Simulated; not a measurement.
# Bi3H2: one candidate structure, part 2 of 2

Where does Bi3H2 go from the start given, A-type sesquioxide type (P-3m1, No. 164)?

DFT PBE, scalar-relativistic, plane waves, PAW. The steps go on from the part before.

## 4. Full relaxation

Contents of input.yaml:

```yaml
crystal:
  lattice:
    - [4.047253798, 0.0, 0.0]
    - [-2.023626899, 3.5050246047, 0.0]
    - [0.0, 0.0, 7.8271933401]
  atoms:
    - { symbol: Bi, position: [0.0, 0.0, 0.0] }
    - { symbol: Bi, position: [0.3333333333, 0.6666666667, 0.7058446508] }
    - { symbol: Bi, position: [0.6666666667, 0.3333333333, 0.2941553492] }
    - { symbol: H, position: [0.3333333333, 0.6666666667, 0.3039654118] }
    - { symbol: H, position: [0.6666666667, 0.3333333333, 0.6960345882] }
basis:
  ecutwfc: 420
kpoints:
  mp_grid: { grid: [12, 12, 6] }
hamiltonian:
  xc: pbe
scf:
  occupations: { method: gaussian, width: 0.1 }
output:
  forces: true
  stress: true
  eigenvalues: true
relax:
  adjacent_minimum: "off"
  f_tol: 0.01
  max_steps: 80
  cell: { stress_tol: 0.05 }
```

Command:

```sh
> dft run input.yaml --threads 1 --pin off --max-ram 2560MiB --backend cpu --events-out ev --progress --plain --runs-dir out
```

The program printed:

```text
Warning: RAYON_NUM_THREADS=1 ignored (pool sized by the plan → 1); use --threads N
Engine: dft, aarch64-unknown-linux-gnu
Pseudopotentials: kind: paw
Pseudopotential: Bi, paw, valence charge 15, recommended cutoff 420 eV (normal), Bi.paw
Pseudopotential: H, paw, valence charge 1, recommended cutoff 420 eV (normal), H.paw
Functional definition: PBE
  parameter kappa = 0.804
  parameter beta = 0.06672455060314922
  exchange = pbe_x(kappa = kappa, mu = beta*pi^2/3)
  correlation = pbe_c(beta = beta)
Crystal: 5 atoms, lattice volume = 111.034 Å³
Basis set: ecut = 420 eV, 2187 PW (Γ), exchange–correlation on 60×60×108 points (8 copies of the dense FFT grid, shifted against one another)
Bands: 29, of which v1, the nominal top of the filled ones, is band 24 counted from 1 (23 counted from 0)
Symmetry: 12 space group operations
Space group: P-3m1 (ITA 164), of the structure as read, at distance tolerance 4.8e-5 Å
k-points: 100 of 864
Non-local potential: Bi, projectors of the file, l = 0: 2, l = 1: 2, l = 2: 2, l = 3: 2
Non-local potential: H, projectors of the file, l = 0: 2, l = 1: 1
PAW form: soft (Blöchl's): semilocal exchange-correlation on the pseudo side does not see the compensation charge
PAW one-centre angular grid: Bi, 590 points (default); XC on 64 Gauss nodes
PAW one-centre angular grid: H, 110 points (default); XC on 64 Gauss nodes
Initial density: superposition of atomic densities (neutral atoms: chi_scale 0, normalization atom), corrected by the library's trained network
Initial wavefunctions: pseudopotential atomic-orbital guess
Functional: x = pbe(κ = 0.804, μ = 0.2195149727645171), c = pbe(β = 0.06672455060314922)
SCF iter   1: F=—  HF=-37219.056619 eV  |F-HF|=—  |Δ(HF+E_count)|=         —  Δρ=1.60e-3  dr2=6.04e-3  ethr=1.77e-3  ⟨swp⟩=6.3  Hψ=13146  notcnv=0
preconditioner: auto → Kerker (q_TF=auto, 2.364 Å⁻¹)  [metal: Δε(μ)=0.016 eV  Ē_g=19.069 eV  σ=0.100 eV  W_gap=0.09  n_scr=22 (ndim 8)  ℏωp=24.2 eV  f_vac=0.003  D(μ)=1.72/eV (n_scr^D=4)]
SCF iter   2: F=—  HF=-37219.054964 eV  |F-HF|=—  |Δ(HF+E_count)|=   1.66e-3  Δρ=1.12e-3  dr2=3.23e-3  ethr=1.29e-5  ⟨swp⟩=2.4  Hψ=5593  notcnv=0
SCF iter   3: F=—  HF=-37219.054708 eV  |F-HF|=—  |Δ(HF+E_count)|=   2.56e-4  Δρ=4.74e-4  dr2=4.33e-4  ethr=6.86e-6  ⟨swp⟩=2.0  Hψ=3659  notcnv=0
SCF iter   4: F=—  HF=-37219.054636 eV  |F-HF|=—  |Δ(HF+E_count)|=   7.15e-5  Δρ=2.76e-4  dr2=1.34e-4  ethr=9.21e-7  ⟨swp⟩=2.1  Hψ=3784  notcnv=0
SCF iter   5: F=—  HF=-37219.054651 eV  |F-HF|=—  |Δ(HF+E_count)|=   1.47e-5  Δρ=1.38e-4  dr2=1.67e-5  ethr=2.85e-7  ⟨swp⟩=2.0  Hψ=5165  notcnv=0
SCF iter   6: F=—  HF=-37219.054625 eV  |F-HF|=—  |Δ(HF+E_count)|=   2.65e-5  Δρ=4.70e-5  dr2=2.81e-6  ethr=3.54e-8  ⟨swp⟩=3.0  Hψ=5397  notcnv=0
SCF iter   7: F=—  HF=-37219.054624 eV  |F-HF|=—  |Δ(HF+E_count)|=   4.29e-7  Δρ=8.37e-6  dr2=1.12e-7  ethr=5.98e-9  ⟨swp⟩=2.0  Hψ=5144  notcnv=0
SCF iter   8: F=-37219.054624 eV  HF=-37219.054624 eV  |F-HF|=6.26e-9  |Δ(HF+E_count)|=   3.99e-8  Δρ=5.74e-6  dr2=3.13e-8  ethr=2.13e-10  ⟨swp⟩=8.0  Hψ=10935  notcnv=0
SCF 1 converged in 8 iterations: F = -37219.054624 eV  dr2 = 3.13e-8
relax step   1: F+E_penalty+E_count = -37219.05462418 eV  Δ(F+E_penalty+E_count) = +0.000e0 eV  max|allowed force component| = 3.994e-2 eV/Å  Δτ_max = 0.0000 Å  P = -0.040 GPa  Ω = 111.034 Å³  (8 SCF iters, dr2 threshold 1.00e-7 eV, accepted)
Crystal: 5 atoms, lattice volume = 111.210 Å³
Basis set: ecut = 420 eV, 2163 PW (Γ), exchange–correlation on 60×60×108 points (8 copies of the dense FFT grid, shifted against one another)
Initial density: handed on by an earlier stage of this run
Initial wavefunctions: those handed on with the density
iter 1 solved again at ethr=3.28e-6 eV; its pass at ethr=3.10e-3 eV (dr2=1.54e-3 eV) is discarded
SCF iter   1: F=—  HF=-37219.062952 eV  |F-HF|=—  |Δ(HF+E_count)|=         —  Δρ=1.18e-3  dr2=1.53e-3  ethr=3.28e-6  ⟨swp⟩=2.1  Hψ=17913  notcnv=0
preconditioner: auto → Kerker (q_TF=auto, 2.363 Å⁻¹)  [metal: Δε(μ)=0.019 eV  Ē_g=19.110 eV  σ=0.100 eV  W_gap=0.11  n_scr=22 (ndim 8)  ℏωp=24.1 eV  f_vac=0.009  D(μ)=1.90/eV (n_scr^D=4)]
SCF iter   2: F=—  HF=-37219.062819 eV  |F-HF|=—  |Δ(HF+E_count)|=   1.33e-4  Δρ=7.42e-4  dr2=7.12e-4  ethr=3.25e-6  ⟨swp⟩=1.0  Hψ=2900  notcnv=0
SCF iter   3: F=—  HF=-37219.062670 eV  |F-HF|=—  |Δ(HF+E_count)|=   1.49e-4  Δρ=1.13e-4  dr2=1.58e-5  ethr=1.51e-6  ⟨swp⟩=2.0  Hψ=3429  notcnv=0
SCF iter   4: F=—  HF=-37219.062676 eV  |F-HF|=—  |Δ(HF+E_count)|=   5.52e-6  Δρ=2.70e-5  dr2=1.75e-6  ethr=3.35e-8  ⟨swp⟩=2.0  Hψ=3705  notcnv=0
SCF iter   5: F=-37219.062676 eV  HF=-37219.062676 eV  |F-HF|=5.62e-8  |Δ(HF+E_count)|=   4.43e-7  Δρ=8.07e-6  dr2=2.19e-7  ethr=1.06e-9  ⟨swp⟩=7.0  Hψ=13466  notcnv=0
SCF 2 converged in 5 iterations: F = -37219.062676 eV  dr2 = 2.19e-7
relax step   2: F+E_penalty+E_count = -37219.06267639 eV  Δ(F+E_penalty+E_count) = -8.052e-3 eV  max|allowed force component| = 5.600e-2 eV/Å  Δτ_max = 0.0414 Å  P = +0.313 GPa  Ω = 111.210 Å³  energy of the carried Pulay correction = -6.483e-5 eV  (5 SCF iters, dr2 threshold 5.00e-7 eV, accepted)
Crystal: 5 atoms, lattice volume = 111.885 Å³
iter 1 solved again at ethr=3.41e-6 eV; its pass at ethr=3.10e-3 eV (dr2=1.60e-3 eV) is discarded
SCF iter   1: F=—  HF=-37219.063845 eV  |F-HF|=—  |Δ(HF+E_count)|=         —  Δρ=1.02e-3  dr2=1.61e-3  ethr=3.41e-6  ⟨swp⟩=2.4  Hψ=15787  notcnv=0
preconditioner: auto → Kerker (q_TF=auto, 2.361 Å⁻¹)  [metal: Δε(μ)=0.005 eV  Ē_g=19.080 eV  σ=0.100 eV  W_gap=0.03  n_scr=24 (ndim 8)  ℏωp=24.1 eV  f_vac=0.009  D(μ)=2.05/eV (n_scr^D=10)]
SCF iter   2: F=—  HF=-37219.063727 eV  |F-HF|=—  |Δ(HF+E_count)|=   1.18e-4  Δρ=6.31e-4  dr2=6.88e-4  ethr=3.41e-6  ⟨swp⟩=1.0  Hψ=2900  notcnv=0
SCF iter   3: F=—  HF=-37219.063621 eV  |F-HF|=—  |Δ(HF+E_count)|=   1.06e-4  Δρ=9.23e-5  dr2=2.23e-5  ethr=1.46e-6  ⟨swp⟩=2.0  Hψ=3382  notcnv=0
SCF iter   4: F=—  HF=-37219.063615 eV  |F-HF|=—  |Δ(HF+E_count)|=   5.46e-6  Δρ=3.79e-5  dr2=3.27e-6  ethr=4.74e-8  ⟨swp⟩=2.0  Hψ=3417  notcnv=0
SCF iter   5: F=—  HF=-37219.063615 eV  |F-HF|=—  |Δ(HF+E_count)|=   2.56e-8  Δρ=1.24e-5  dr2=5.84e-7  ethr=1.06e-9  ⟨swp⟩=7.0  Hψ=13813  notcnv=0
SCF iter   6: F=-37219.063615 eV  HF=-37219.063615 eV  |F-HF|=2.85e-9  |Δ(HF+E_count)|=   6.76e-8  Δρ=4.62e-6  dr2=7.43e-8  ethr=1.06e-9  ⟨swp⟩=4.3  Hψ=9031  notcnv=0
SCF 3 converged in 6 iterations: F = -37219.063615 eV  dr2 = 7.43e-8
relax step   3: F+E_penalty+E_count = -37219.06361526 eV  Δ(F+E_penalty+E_count) = -9.389e-4 eV  max|allowed force component| = 1.887e-2 eV/Å  Δτ_max = 0.0321 Å  P = -0.153 GPa  Ω = 111.885 Å³  energy of the carried Pulay correction = -3.124e-4 eV  (6 SCF iters, dr2 threshold 5.00e-7 eV, accepted)
Crystal: 5 atoms, lattice volume = 111.776 Å³
iter 1 solved again at ethr=8.58e-7 eV; its pass at ethr=3.10e-3 eV (dr2=4.03e-4 eV) is discarded
SCF iter   1: F=—  HF=-37219.064265 eV  |F-HF|=—  |Δ(HF+E_count)|=         —  Δρ=6.40e-4  dr2=4.29e-4  ethr=8.58e-7  ⟨swp⟩=2.1  Hψ=12630  notcnv=0
preconditioner: auto → Kerker (q_TF=auto, 2.361 Å⁻¹)  [metal: Δε(μ)=0.011 eV  Ē_g=19.090 eV  σ=0.100 eV  W_gap=0.06  n_scr=24 (ndim 8)  ℏωp=24.1 eV  f_vac=0.009  D(μ)=2.01/eV (n_scr^D=4)]
SCF iter   2: F=—  HF=-37219.064225 eV  |F-HF|=—  |Δ(HF+E_count)|=   3.97e-5  Δρ=4.02e-4  dr2=2.00e-4  ethr=8.58e-7  ⟨swp⟩=1.0  Hψ=2900  notcnv=0
SCF iter   3: F=—  HF=-37219.064189 eV  |F-HF|=—  |Δ(HF+E_count)|=   3.60e-5  Δρ=5.53e-5  dr2=4.84e-6  ethr=4.27e-7  ⟨swp⟩=2.0  Hψ=3418  notcnv=0
SCF iter   4: F=—  HF=-37219.064185 eV  |F-HF|=—  |Δ(HF+E_count)|=   4.17e-6  Δρ=1.17e-5  dr2=4.71e-7  ethr=1.03e-8  ⟨swp⟩=2.0  Hψ=3494  notcnv=0
SCF iter   5: F=-37219.064185 eV  HF=-37219.064185 eV  |F-HF|=3.54e-9  |Δ(HF+E_count)|=   5.15e-8  Δρ=4.00e-6  dr2=3.96e-8  ethr=1.32e-10  ⟨swp⟩=6.0  Hψ=13103  notcnv=0
SCF 4 converged in 5 iterations: F = -37219.064185 eV  dr2 = 3.96e-8
relax step   4: F+E_penalty+E_count = -37219.06418486 eV  Δ(F+E_penalty+E_count) = -5.696e-4 eV  max|allowed force component| = 3.187e-3 eV/Å  Δτ_max = 0.0217 Å  P = -0.014 GPa  Ω = 111.776 Å³  energy of the carried Pulay correction = -2.725e-4 eV  (5 SCF iters, dr2 threshold 6.22e-8 eV, accepted)
Basis set: ecut = 420 eV, 2163 PW (Γ), exchange–correlation on 54×54×108 points (8 copies of the dense FFT grid, shifted against one another)
Initial wavefunctions: pseudopotential atomic-orbital guess (no wavefunctions were taken with the density)
iter 1 solved again at ethr=1.01e-7 eV; its pass at ethr=3.10e-3 eV (dr2=4.77e-5 eV) is discarded
SCF iter   1: F=—  HF=-37219.064173 eV  |F-HF|=—  |Δ(HF+E_count)|=         —  Δρ=1.56e-4  dr2=8.07e-7  ethr=1.01e-7  ⟨swp⟩=3.2  Hψ=21832  notcnv=0
preconditioner: auto → Kerker (q_TF=auto, 2.361 Å⁻¹)  [metal: Δε(μ)=0.011 eV  Ē_g=19.089 eV  σ=0.100 eV  W_gap=0.06  n_scr=24 (ndim 8)  ℏωp=24.1 eV  f_vac=0.008  D(μ)=2.01/eV (n_scr^D=4)]
SCF iter   2: F=—  HF=-37219.064472 eV  |F-HF|=—  |Δ(HF+E_count)|=   2.99e-4  Δρ=7.92e-5  dr2=2.23e-7  ethr=1.72e-9  ⟨swp⟩=2.0  Hψ=3692  notcnv=0
SCF iter   3: F=—  HF=-37219.064565 eV  |F-HF|=—  |Δ(HF+E_count)|=   9.31e-5  Δρ=1.60e-6  dr2=7.16e-9  ethr=4.75e-10  ⟨swp⟩=2.0  Hψ=3683  notcnv=0
SCF iter   4: F=—  HF=-37219.064565 eV  |F-HF|=—  |Δ(HF+E_count)|=   5.82e-9  Δρ=7.79e-7  dr2=2.79e-9  ethr=1.52e-11  ⟨swp⟩=2.4  Hψ=4791  notcnv=0
SCF iter   5: F=—  HF=-37219.064565 eV  |F-HF|=—  |Δ(HF+E_count)|=   1.89e-9  Δρ=3.15e-7  dr2=2.84e-10  ethr=5.93e-12  ⟨swp⟩=2.1  Hψ=3675  notcnv=0
SCF iter   6: F=-37219.064565 eV  HF=-37219.064565 eV  |F-HF|=2.91e-11  |Δ(HF+E_count)|=  7.28e-12  Δρ=1.14e-7  dr2=2.25e-11  ethr=1.00e-12  ⟨swp⟩=5.5  Hψ=11662  notcnv=0
SCF 5 converged in 6 iterations: F = -37219.064565 eV  dr2 = 2.25e-11
relax step   5: F+E_penalty+E_count = -37219.06456546 eV  Δ(F+E_penalty+E_count) = -3.806e-4 eV  max|allowed force component| = 3.225e-3 eV/Å  Δτ_max = 0.0000 Å  P = -0.013 GPa  Ω = 111.776 Å³  stress off target by 3.17e-2 GPa  SCF on the basis re-selected at this cell (its energy is not comparable with the rows above)  (6 SCF iters)
basis re-selected at this cell: Δ(F+E_penalty+E_count) = -3.806e-4 eV, ΔP = +0.001 GPa vs the last step (what re-selecting the basis moved, of the pressure what is left beyond the Pulay correction that the steps carried, after the strain that the cell walked since its last selection, with what the two solves' SCF thresholds leave and, on support functions, any second-order correction that the steps lacked; it is no measure of the basis error at this ecutwfc). The dense FFT grid was sized anew with the basis: this SCF ran on 27×27×54 points, the steps before it on 30×30×54, so part of this shift can come from that change (see relax.cell in the input reference). This SCF's stress stands 3.17e-2 GPa from its target on what of the cell is left free (relax.cell.stress_tol is 5.00e-2 GPa) and its largest allowed force component is 3.22e-3 eV/Å (relax.f_tol is 1.00e-2 eV/Å): within both
SCF converged after 6 iterations
Free energy (F): -37219.064565 eV
Harris-Foulkes:  -37219.064565 eV  (|F-HF|=2.91e-11)
Internal energy: -37219.054525 eV  (E = F + TS)
E sigma→0 (E₀):  -37219.059545 eV
Entropy (-TS):   -0.010040 eV (-2.008 meV/atom)
Fermi energy:    9.541251 eV
--- Per-component energies (eV) ---
  E_band       = -337.499240
  E_kinetic    = 930.122295
  E_local      = -4733.691868  (includes V_loc(G=0)·N_el)
  E_nonlocal   = 1682.703492
  E_hartree    = 1548.347132
  E_xc         = -470.702764
  E_vxc        = -454.429809  (∫ρ·V_xc dr)
  E_paw        = -31989.882736  (= ΣΔE_a)
  E_vpaw       = -858.894233  (= ΣTr[D̂ρ^β])
  E_aug_tail   = -0.003219  (compensation charges beyond the density's cutoff)
  E_ewald      = -4185.946858
  E_smearing   = -0.010040  (= −TS)
  E_closure    = 0.000000  (closes the sum)
  Σ components = -37219.064565   (vs F -37219.064565, Δ=0.00e0)
--- Forces (eV/Å), atoms counted from 1 ---
  atom   1  Bi     0.00000000    -0.00000000     0.00000000
  atom   2  Bi    -0.00000000     0.00000000    -0.00194821
  atom   3  Bi     0.00000000    -0.00000000     0.00194821
  atom   4  H      0.00000000    -0.00000000    -0.00322476
  atom   5  H      0.00000000     0.00000000     0.00322476
  max |Σ_I F_I| component: 7.37e-17 eV/Å
--- Stress (GPa, compression-positive) ---
       -0.031674      -0.000000      -0.000000
       -0.000000      -0.031674       0.000000
       -0.000000       0.000000       0.023611
  P = ⅓ Tr σ = -0.0132 GPa (-0.132 kbar)
--- Band table (eV; the first three rows and the last of 100) ---
  k-point 0: bands = ["-13.5712", "-13.5712", "-13.5094", "-13.5063", "-13.5063", "-13.5058", "-13.5058", "-13.4897", "-13.4704", "-13.4704", "-13.3558", "-13.3504", "-13.3504", "-13.2878", "-13.2878", "-3.7424", "-2.2309", "-0.6254", "7.4041", "7.8579", "8.7370", "9.5725", "10.2751", "10.2751", "10.8666", "10.8666", "12.3328", "12.3328", "13.4075"]
  k-point 1: bands = ["-13.5693", "-13.5693", "-13.5092", "-13.5083", "-13.5083", "-13.5044", "-13.5044", "-13.4900", "-13.4727", "-13.4727", "-13.3557", "-13.3505", "-13.3505", "-13.2867", "-13.2867", "-3.7029", "-2.3759", "-0.4594", "6.5747", "8.6575", "8.8530", "9.6248", "10.2361", "10.2361", "10.9533", "10.9533", "12.2610", "12.2610", "13.1341"]
  k-point 2: bands = ["-13.5651", "-13.5651", "-13.5095", "-13.5095", "-13.5088", "-13.5050", "-13.5050", "-13.4906", "-13.4770", "-13.4770", "-13.3555", "-13.3506", "-13.3506", "-13.2847", "-13.2847", "-3.6048", "-2.6406", "-0.1625", "5.8344", "8.7441", "9.3092", "10.1752", "10.1752", "10.2463", "11.1325", "11.1325", "12.0962", "12.0962", "12.5007"]
  k-point 99: bands = ["-13.5419", "-13.5419", "-13.5154", "-13.4971", "-13.4946", "-13.4946", "-13.4840", "-13.4773", "-13.4773", "-13.4772", "-13.3432", "-13.3432", "-13.3234", "-13.3130", "-13.3130", "-0.9447", "-0.9155", "-0.9155", "3.8386", "3.8386", "5.6476", "7.3884", "7.3884", "8.4911", "10.2795", "10.2795", "10.9500", "14.8870", "14.8870"]
--- Relaxed structure (4 steps of the walk, 4 accepted, 1 SCFs on fresh bases) ---
  F+E_penalty+E_count = -37219.06456546 eV   max|allowed force component| = 3.225e-3 eV/Å   (the final SCF, on the basis selected at the relaxed cell)
  cell:  # Å, volume = 111.7762 Å³
    - [4.0143951547787875, 4.973341790783675e-33, 4.526172885239348e-18]
    - [-2.0071975773893938, 3.476568184867593, -2.263086442619671e-18]
    - [8.753399720236225e-18, 1.0036385512450513e-32, 8.009005792062855]
  atoms:
    - { symbol: Bi, position: [6.057333131702036e-35, -7.417937727061634e-35, -3.5460444644228386e-19] }
    - { symbol: Bi, position: [0.33333333333333326, 0.6666666666666665, 0.7084158015327934] }
    - { symbol: Bi, position: [0.6666666666666666, 0.33333333333333326, 0.2915841984672068] }
    - { symbol: H, position: [0.33333333333333326, 0.6666666666666665, 0.31058240098689954] }
    - { symbol: H, position: [0.6666666666666666, 0.33333333333333326, 0.6894175990131006] }
```

It took 2.5 min on 1 thread of Arm Neoverse N1, shared host; peak memory 0.52 GiB.

The steps of the relaxation:

```csv
step,energy from step 1 (eV/cell),largest force component (eV/Å),pressure (GPa),volume (Å³)
1,0.0000,0.0399,-0.04,111.03
2,-0.0081,0.0560,0.31,111.21
3,-0.0090,0.0189,-0.15,111.89
4,-0.0096,0.0032,-0.01,111.78
5,-0.0099,0.0032,-0.01,111.78
```

Step 1 is the start. Step 5 repeats the geometry before it on a plane-wave basis chosen anew for that cell, so its energy need not be comparable with the rows above.

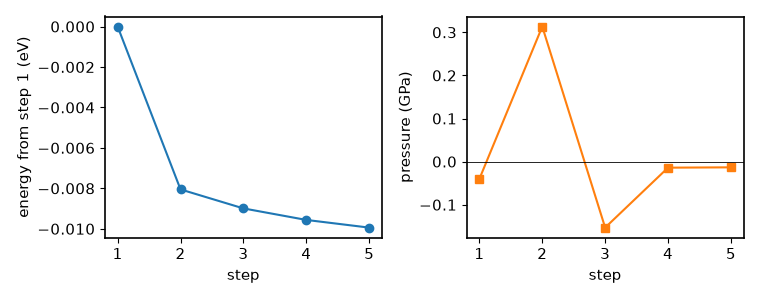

Energy and pressure along the relaxation.

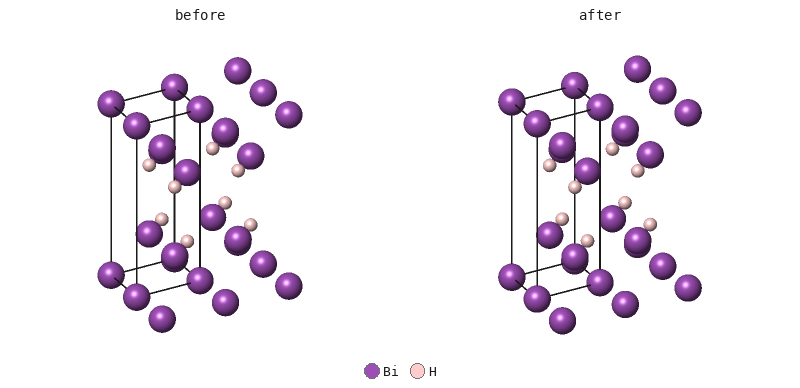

Before and after, at one scale.

|  | before | after | change |
| --- | --- | --- | --- |
| a (Å) | 4.047 | 4.014 | -0.8 % |
| b (Å) | 4.047 | 4.014 | -0.8 % |
| c (Å) | 7.827 | 8.009 | +2.3 % |
| volume (Å³/atom) | 22.21 | 22.36 | +0.7 % |
| shortest distance (Å) | 2.338 | 2.323 | -0.7 % |
| space group (0.01 Å) | P-3m1 | P-3m1 | same |

Forces and stress were held to the start's 12 operations: a distortion of lower symmetry was not tested.

## 5. Results

What follows sums up all 2 parts. Changes of volume or cell count from the first structure of part 1.

Formation energies count from the elements, computed with the same settings in runs not shown here.

| quantity | value |
| --- | --- |
| cell | a = 4.014 Å, b = 4.014 Å, c = 8.009 Å, α = 90.00°, β = 90.00°, γ = 120.00° |
| space group | P-3m1 (No. 164) |
| volume | 22.36 Å³/atom |
| gap on the mesh | none (metal) |
| formation energy from the elements | +0.467 eV/atom |

What this shows: The space group stayed P-3m1, and from the first guess the volume went from 20.42 to 22.36 Å³/atom. The formation energy of +0.47 eV/atom is positive, so the elements lie lower than this structure; another structure of the compound can lie lower. Spin-orbit coupling is left out for Bi.
